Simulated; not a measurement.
```xyz
11

B     0.0429   -0.2302    0.1745
O    -0.3476   -0.9475    1.2953
H    -1.3051   -1.1276    1.3190
Cl    1.8486   -0.0691   -0.0338
O    -0.6956    0.2149   -0.8678
H    -1.6555    0.2310   -0.7081
O     0.0471    1.7740    1.8375
Al    1.7493    2.1123    1.5267
H     2.8370    1.6216    2.5953
H     1.9838    3.2740    0.4603
H    -0.1468    0.9722    2.3829
```

Not at a stationary point (largest force 0.7 eV/Å).

All numbers below come from RKS PBE/def2-SVP.

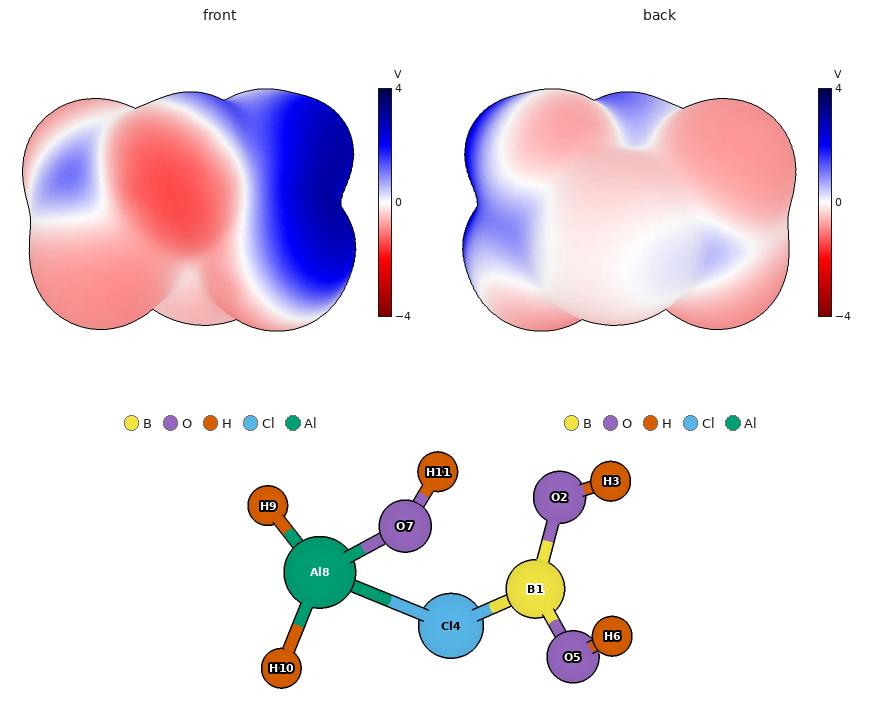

AlBClH5O3. The electrostatic potential painted on the density surface at 0.001 e/bohr³, seen from the front and from behind; red is negative and blue positive. The bare structure is drawn below in the same view.

> Which sites attract a positive test charge, and which a negative one?

A positive charge is drawn to the negative regions and a negative charge to the positive ones. The most negative region (about −1.4 V) lies over O7, the most positive (about +3.0 V) over H3 and H6. O7 is a likely acceptor of a hydrogen bond.

Cost: the PBE/def2-SVP relaxation behind this (11 atoms in its input) needed 29 s on 4 threads of Arm Neoverse V2, with a peak memory of 0.17 GiB. Launch command: `dft run input.yaml --threads 4 --pin off --max-ram 5120MiB --backend cpu --events-out ev --progress --plain --runs-dir out`. The host was shared with other jobs. The program was a development build.
